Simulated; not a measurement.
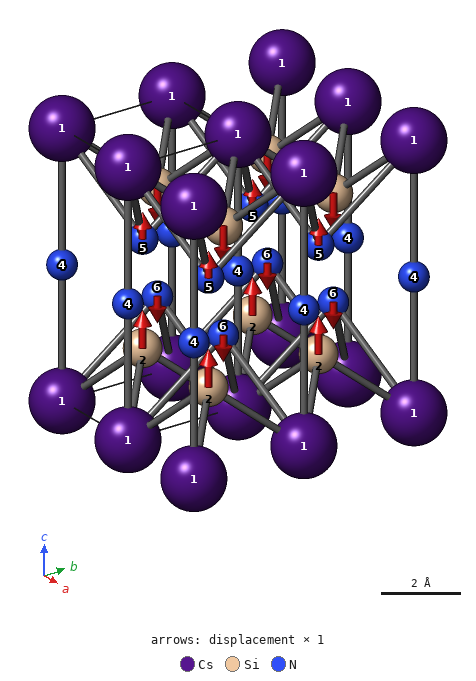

A relaxation of solid CsSi$_{2}$N$_{3}$ (a generated structure, set up in P-3m1) (coarse preliminary run). The starting structure is drawn; red arrows show the displacements (the part carried along by the change of the cell is left out), at their true length.

A ball-and-stick model of the cell of the calculation, repeated 2 × 2 × 1 with one cell outlined, seen slightly off an axis.

Computed with an electronic-structure code, DFT PBE, scalar-relativistic, plane waves, PAW.

Input file:
```yaml
crystal:
  lattice:
    - [4.53243739, 0.0, 0.0]
    - [-2.26621869, 3.92520592, 0.0]
    - [0.0, 0.0, 7.1446089]
  atoms:
    - { symbol: Cs, position: [0.0, 0.0, 0.0] }
    - { symbol: Si, position: [0.66666667, 0.33333333, 0.24834116] }
    - { symbol: Si, position: [0.33333333, 0.66666667, 0.75165884] }
    - { symbol: "N", position: [0.0, 0.0, 0.5], spin: 1.0 }
    - { symbol: "N", position: [0.66666667, 0.33333333, 0.64931577], spin: 1.0 }
    - { symbol: "N", position: [0.33333333, 0.66666667, 0.35068423], spin: 1.0 }
basis:
  ecutwfc: 420
kpoints:
  mp_grid: { grid: [6, 6, 4] }
hamiltonian:
  xc: pbe
scf:
  occupations: { method: gaussian, width: 0.1 }
  lower_state_search: "off"
output:
  forces: true
  stress: true
  eigenvalues: true
  populations: true
magnetization:
  spin_polarized: true
relax:
  adjacent_minimum: "off"
  f_tol: 0.04
  max_steps: 70
  cell: { stress_tol: 0.4 }
```

Command:
```bash
dft run input.yaml --threads 1 --pin off --max-ram 2560MiB --backend cpu --events-out ev --progress --plain --runs-dir out
```

### Which element moves most?

Silicon: up to 1.01 Å, against 0.71 Å for nitrogen.

### Describe the change and its energy.

The largest moves relative to the cell, 1.01 Å, are those of Si2 and Si3. Si2 goes along +c. By element the largest moves are Si 1.01 Å, N 0.71 Å. Cs stays in place. The volume changes by −45.1 %, with a = b 4.532 → 2.965 Å (−34.6 %), c 7.145 → 9.174 Å (+28.4 %). Among the contacts that change: Cs1–Cs1 4.532 → 2.965 Å, Si2–Si2 4.532 → 2.965 Å, Si2–N4 3.175 → 2.151 Å, Cs1–N4 3.572 → 4.587 Å. New near contacts form: Si2–N4 (3.17 → 2.15 Å), Si3–N4 (3.17 → 2.15 Å). Bond angles that change, for instance: Cs1–N5–Cs1 77.4° → 58.5°. The space group stays P-3m1 (No. 164). After 22 accepted moves (25 points after the start) the energy has fallen by 16.146 eV per cell of the calculation. The largest force component goes from 4.1 to 0.0065 eV/Å. The pressure goes from −10.18 to −0.08 GPa. The line search rejected the trial step at point 17 of the run, counted from 0. The SCF was repeated twice at an unchanged geometry on a basis and grid sized afresh for the cell, which shifted the energy by 0.163 eV per cell of the calculation at most. The program noted that the starting moments weren't kept. The run took 6.1 min on 1 thread of Arm Neoverse V1 (shared host), peak memory 0.47 GiB.
